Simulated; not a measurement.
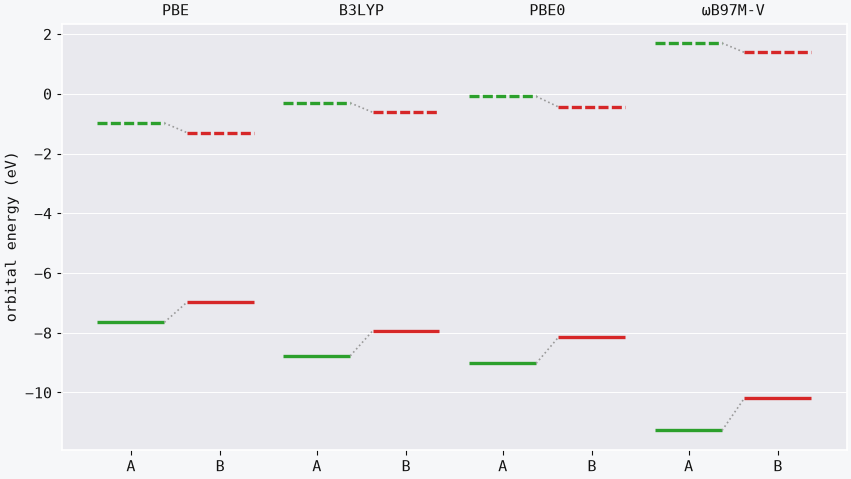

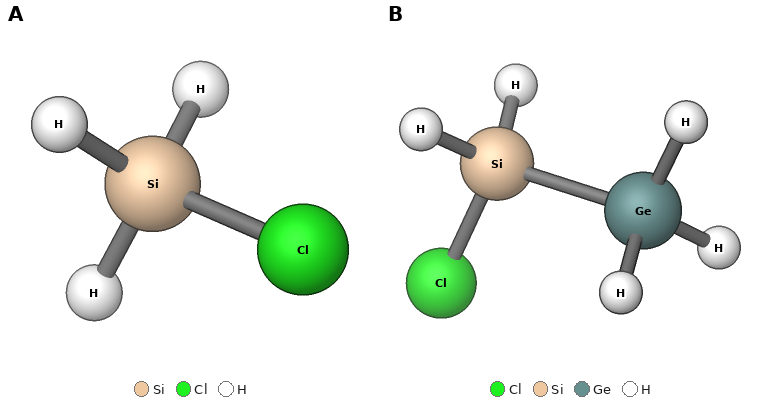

One change: A, SiH₃Cl (SMILES [SiH3]Cl), becomes B, GeSiH₅Cl (SMILES Cl[SiH2][GeH3]). H on Si is replaced by GeH₃. HOMO (solid) and LUMO (dashed) computed in def2-TZVPP at PBE0-D4/def2-TZVP geometries, both minima by their frequencies, gas phase. Empty levels above zero depend strongly on the basis.

Question: What does the change do to HOMO and LUMO?

Answer: PBE: the HOMO rises by 0.67 eV, the LUMO falls by 0.32 eV, and the separation goes from 6.68 to 5.69 eV. B3LYP: the HOMO rises by 0.83 eV, the LUMO falls by 0.31 eV, and the separation goes from 8.47 to 7.32 eV. PBE0: the HOMO rises by 0.88 eV, the LUMO falls by 0.36 eV, and the separation goes from 8.94 to 7.71 eV. ωB97M-V: the HOMO rises by 1.08 eV, the LUMO falls by 0.31 eV, and the separation goes from 12.97 to 11.58 eV.

Question: Do the functionals agree on the effect?

Answer: They agree on the direction for both levels; the HOMO shift lies between 0.67 and 1.08 eV and the LUMO shift between −0.36 and −0.31 eV, while the separations themselves differ by up to 6.3 eV between functionals.
